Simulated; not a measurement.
# Vibrational modes of SnCl₂

SnCl₂ in the trigonal space group P3̄m1; a = 4.204 Å and c = 6.195 Å. Drawn is one of the zone-centre modes. The arrows give direction and relative size of each atom's displacement. Modes computed with PBEsol by linear response (a plane-wave cutoff of 420 eV and 9 × 9 × 6 k-points), at the computed lattice constants.

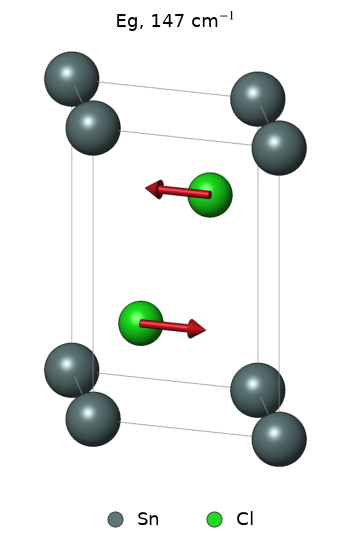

The Eg mode at 147 cm⁻¹ is twofold, so the motion can also point elsewhere; in it only Cl atoms move. It absorbs no infrared light.

The structure was drawn up for calculations; no measured crystal of this kind stands behind it. Its layers are held together partly by dispersion forces, which PBEsol leaves out, so spacings and soft modes between them are uncertain.

The run (DFPT phonons, PBEsol, SnCl2, 3 atoms, k-mesh 9×9×6, cutoff 420 eV) took 69 s on 2 threads of Intel Xeon Platinum 8488C (Sapphire Rapids), shared host.
